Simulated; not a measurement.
**C2H4NaO (charge −1): density, localisation and related maps**

The calculation's input:

```
crystal:
  periodic: [false, false, false]
  atoms:
    - {symbol: C, position_ang: [0.838027, 0.749610, 2.862948]}
    - {symbol: C, position_ang: [-0.095199, 0.701031, 1.641116]}
    - {symbol: Na, position_ang: [-1.581872, 0.314769, -0.194441]}
    - {symbol: O, position_ang: [-0.242019, 1.793048, 1.051699]}
    - {symbol: H, position_ang: [0.281055, 0.397566, 3.748265]}
    - {symbol: H, position_ang: [1.660885, 0.030729, 2.707405]}
    - {symbol: H, position_ang: [1.246742, 1.764923, 3.046323]}
    - {symbol: H, position_ang: [-2.852004, -0.152406, -1.713187]}
basis:
  gaussian:
    orbitals: def2-TZVPD
total_charge: -1
hamiltonian:
  xc: {name: PBE0}
output: {forces: true, orbitals: {seedname: orbitals}}
```

Launched as:

```sh
dft run input.yaml --threads 2 --pin off --max-ram 4350MiB --events-out events.jsonl --progress --plain --runs-dir runs
```

Geometry: B3LYP-D3(BJ)/def2-SVPD.

These are results of isolated molecule in a Gaussian basis; Kohn-Sham density functional theory, functional PBE0, not measurements.

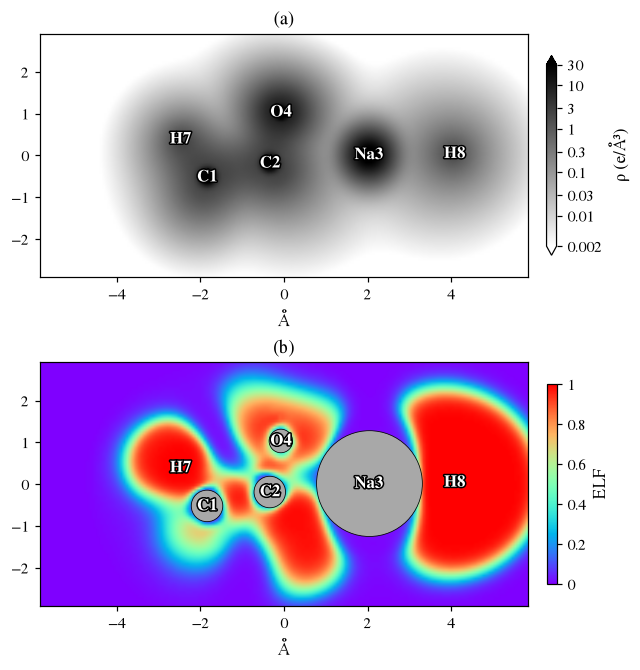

Figure 1. (a) electron density; (b) ELF on the plane of atoms C2, C1 and H7. Grey discs cover the atomic cores in the ELF map.

### What does the map show?

- The section cuts through C, Na, O and H sites.
- C–O (1.25 Å): ρ is about 3.1 e/Å³ halfway; the ELF peaks at about 0.85 between the atoms (a short, strongly polar bond).
- C–C (1.54 Å): ρ at the midpoint is about 1.7 e/Å³; the ELF peaks at about 0.95 between the atoms (localised, covalent bonding).
- Na–O (2.35 Å): ρ is about 0.17 e/Å³ halfway; the ELF is about 0.10 at the midpoint; a closed-shell, largely ionic contact.
- C–Na (2.39 Å): the density is about 0.18 e/Å³ at the midpoint; the ELF peaks at about 0.75 in the valence shell of C, 0.7 Å from its nucleus, and is about 0.15 at the midpoint.
- C–H (1.11 Å): ρ at the midpoint is about 1.9 e/Å³; the ELF climbs to about 1 towards the hydrogen, as it does in any bond to H (a covalent bond by its length).

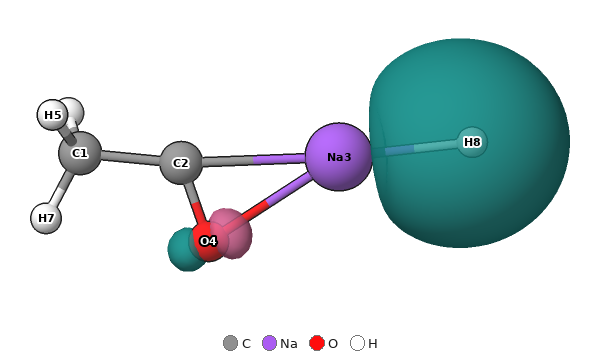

Figure 2. The HOMO−1 at ±0.1 Å⁻³ᐟ² (teal and pink are the two phases), seen at a tilt.

### Describe this orbital and give its energy.

It lies mainly on H8 (about 70 %) and Na3 (about 30 %). Its energy is −0.98 eV.

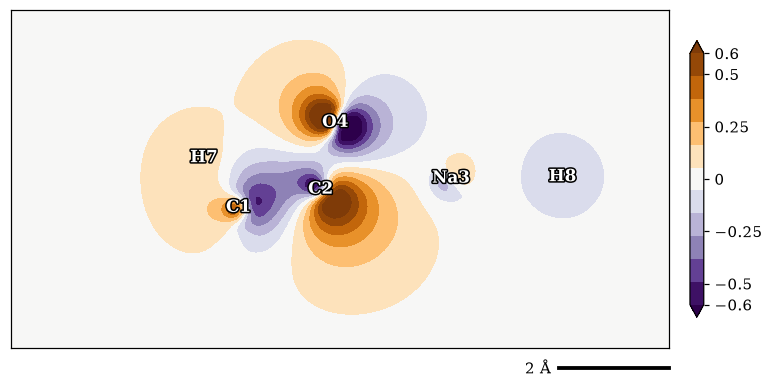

Figure 3. The HOMO on the plane of atoms Na3, C2 and O4 (values in Å⁻³ᐟ²; the overall sign is arbitrary).

### Describe this orbital and give its energy.

It lies mainly on C2 (about 45 %), O4 (about 30 %), C1 (about 10 %) and Na3 (about 10 %). Its energy is −0.43 eV.

Timing: the run behind this (8 atoms in its input) took 4.8 s of wall time on 2 threads of Arm Neoverse V2. The host was shared, so the time is rough. The program was a development build.
